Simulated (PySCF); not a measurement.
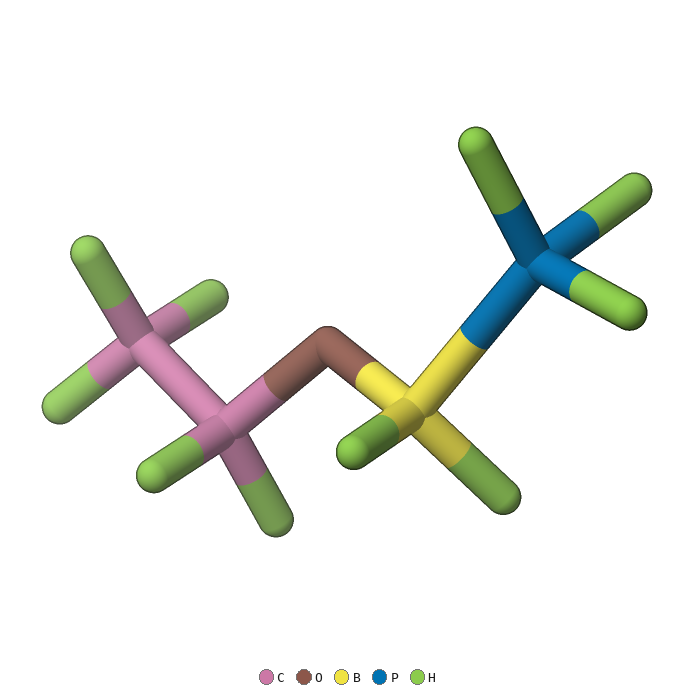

Computed geometry: PBE0-D3(BJ)/def2-SVP optimisation. No frequency run is at hand to confirm it as a minimum.

What does the picture show?

It has 15 atoms: 2 carbon, 10 hydrogen, 1 boron, 1 oxygen and 1 phosphorus (C2H10BOP). As SMILES it reads `CCO[BH2-][PH3+]`. It has no ring. Among its groups: B–H bond. Coordination: 2 C tetrahedral; 1 O bent; 1 B tetrahedral; 1 P tetrahedral.

Timing: the PBE0-D3(BJ)/def2-SVP geometry optimisation behind this (15 atoms in its input) needed 49 s of wall time on one thread of Arm Neoverse V2, with a peak memory of 0.51 GiB. The host was shared with other jobs.
